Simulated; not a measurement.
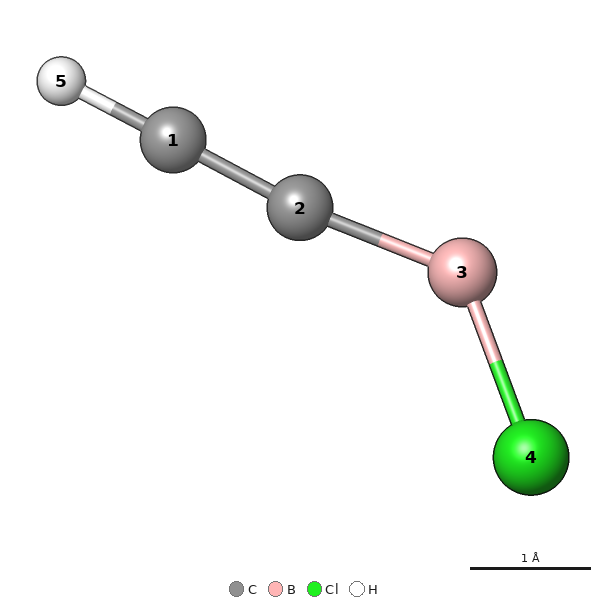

The atoms are numbered. State: neutral, doublet. The geometry was computed by an optimisation with PBE0-D4/def2-TZVP. No frequency run is at hand to confirm it as a minimum.

**How are the neighbours of atom 1 arranged?**

C1 has 2 neighbours (C2 at 1.21, H5 at 1.07 Å); the arrangement is linear.

**Describe the coordination of atom 3.**

B3 has 2 neighbours (C2 at 1.47, Cl4 at 1.71 Å); the arrangement is bent.

**Describe the coordination of atom 2.**

C2 has 2 neighbours (C1 at 1.21, B3 at 1.47 Å); the arrangement is linear.

Time and hardware: the PBE0-D4/def2-TZVP run behind this (5 atoms in its input) took 26 s (wall time) on 2 threads of Arm Neoverse V1. The host was shared with other jobs. The program was a development build.
